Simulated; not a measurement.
C₂H₁₀FNSi₂ (SMILES CC(F)[SiH](N)[SiH3])

| atom | x (Å) | y (Å) | z (Å) |
| --- | --- | --- | --- |
| C | 0.6780 | -2.0275 | -0.3827 |
| C | 1.1151 | -0.5821 | -0.4880 |
| F | 1.6508 | -0.3684 | -1.7705 |
| Si | -0.3082 | 0.6820 | -0.3007 |
| N | 0.1210 | 2.3396 | -0.5740 |
| Si | -1.2603 | 0.5356 | 1.8347 |
| H | -0.1428 | -2.2441 | -1.0753 |
| H | 1.5101 | -2.6990 | -0.6218 |
| H | 0.3366 | -2.2555 | 0.6333 |
| H | 1.9240 | -0.3817 | 0.2295 |
| H | -1.2966 | 0.3074 | -1.3536 |
| H | 0.4206 | 2.5999 | -1.5053 |
| H | 0.6705 | 2.8284 | 0.1203 |
| H | -0.3284 | 1.0962 | 2.8602 |
| H | -2.5393 | 1.2967 | 1.9126 |
| H | -1.5362 | -0.8836 | 2.2070 |

Computed with an electronic-structure code, RKS PBE0-D4/6-31G*.

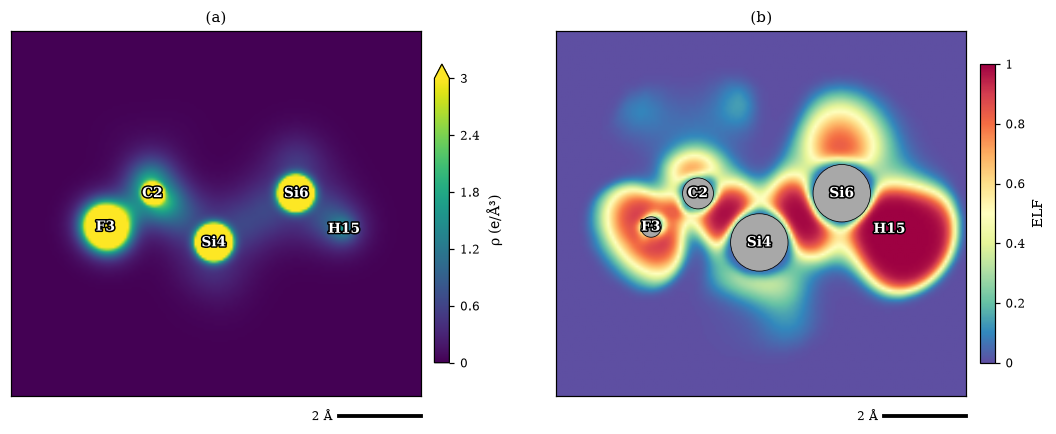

Figure 1. (a) total electron density; (b) ELF on the plane of atoms F3, C2 and Si4. Grey discs cover the atomic cores in the ELF map.

**What does the map show?**

- The plane passes through C, F, Si and H nuclei.
- C–F (1.41 Å): ρ is about 1.9 e/Å³ halfway, with its minimum of 1.5 e/Å³ about 0.5 Å from C; the ELF peaks at about 0.80 between the atoms, as expected for a shared but strongly polarised pair.
- C–Si (1.91 Å): ρ is about 0.96 e/Å³ halfway; the ELF peaks at about 1 between the atoms: a covalent bond.
- Si–Si (2.34 Å): ρ is about 0.64 e/Å³ halfway; the ELF peaks at about 1 between the atoms (a shared electron pair).
- The ELF also peaks beside F3, away from the bonds: lone-pair regions.

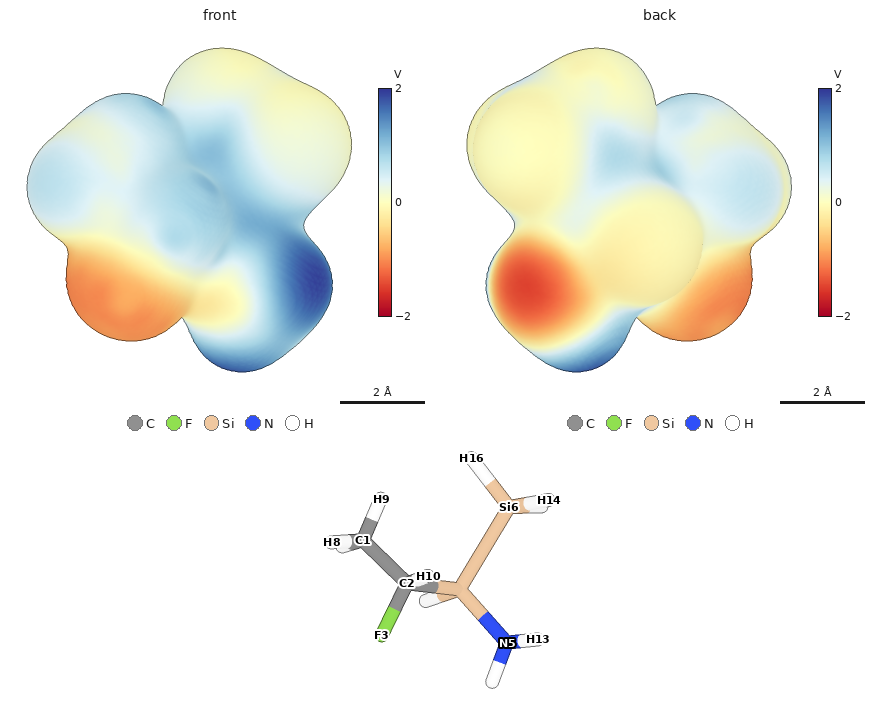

Figure 2. The molecular electrostatic potential painted on the density surface at 0.002 e/bohr³, seen from the front and from behind; red is negative and blue positive. The bare structure is drawn below in the same view.

**Describe the electrostatic potential map.**

The most negative region (about −1.4 V, or −32 kcal/mol for a unit charge) lies over N5, the most positive (about +1.9 V, or +44 kcal/mol for a unit charge) over H13. N5 is a likely acceptor of a hydrogen bond.

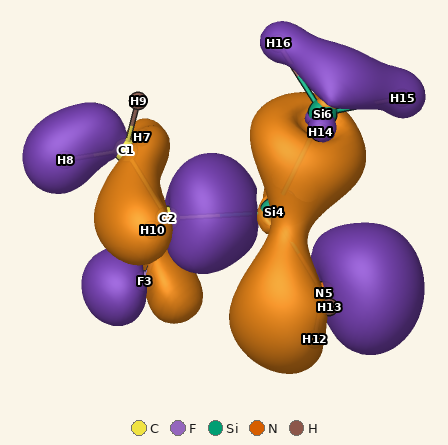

Figure 3. The HOMO at ±0.06 Å⁻³ᐟ² (orange and purple are the two phases), seen at a tilt.

**Describe this orbital and give its energy.**

It lies mainly on N5 (about 40 %), C2 (about 15 %), Si4 (about 15 %), F3 (about 5 %) and Si6 (about 5 %). Its energy is −6.93 eV.

Cost: the PBE0-D4/6-31G* relaxation behind this (16 atoms in its input) took 2.5 min of wall time on 2 threads of Intel Xeon Platinum 8259CL (Skylake/Cascade Lake), with a peak memory of 0.33 GiB. The command was `dft run input.yaml --threads 2 --pin off --max-ram 3072MiB --backend cpu --events-out ev --progress --plain --runs-dir out`. The host was shared, so the time is rough. The program was a development build.
